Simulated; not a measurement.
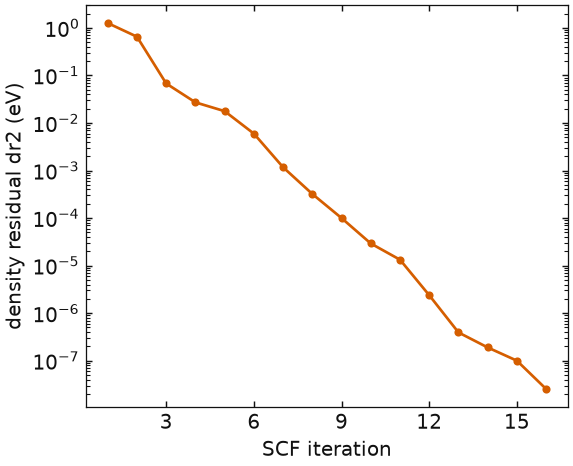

The plot shows the SCF iterations of a calculation: density residual dr2. dr2 is the charge part; the magnetisation has a residual of its own.

The run: NbTe (P1, 2 atoms in the cell), by the program, DFT r2SCAN, scalar-relativistic, plane waves, PAW; cutoff 500 eV, 10×10×10 k-mesh, Gaussian smearing of 0.05 eV, collinear spins.

Question: How did this run end?

Answer: It did not finish: the time limit cut it off after 16 iterations. The residual is still falling at the last step (down to 2.5 × 10⁻⁸).

Question: What is the residual at the start and at the end?

Answer: It starts near 1 and ends near 3 × 10⁻⁸ eV.

Cost: the r2SCAN single point behind this was stopped at its time limit after 4.4 min of wall time on 2 threads of Arm Neoverse V2. Shared host; development build.
